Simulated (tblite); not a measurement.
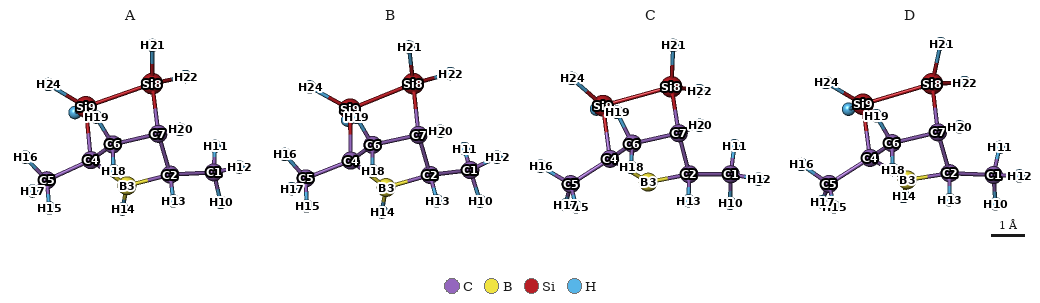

4 geometries from one relaxation of C$_{6}$H$_{15}$BSi$_{2}$, in shuffled order. A ball-and-stick model, seen face on.

Computed with GFN2-xTB geometry optimisation, gas phase in tblite. 

Put them in the order of the run, from the start to the converged end.

C, D, A, B. They are steps 0, 17, 42, 103, at +27.8 kcal/mol, +4.18 kcal/mol, +1.16 kcal/mol relative to the last. The atom that moves furthest after the best rigid fit is an H atom (1.06 Å). Largest moves by element: H 1.06 Å, Si 0.35 Å, C 0.24 Å, B 0.20 Å. Among the contacts that change: C–Si 1.865 → 1.958 Å, C–C 1.470 → 1.522 Å, C–C 1.497 → 1.546 Å, Si–Si 2.268 → 2.313 Å. Among the angles between lasting bonds that change: Si–Si–H 110.8° → 120.9°, H–Si–H 114.8° → 105.4°, Si–Si–H 111.9° → 120.8°. Among other motions, torsion angles change about C–C by about 25°, C–C by about 20°. After 103 geometry steps the energy has fallen by 27.8 kcal/mol.

Run time: the GFN2-xTB geometry optimisation behind this (24 atoms in its input) took 2.1 s on one thread of Arm Neoverse N1, with a peak memory of 0.18 GiB. The host was shared, so the time is rough.
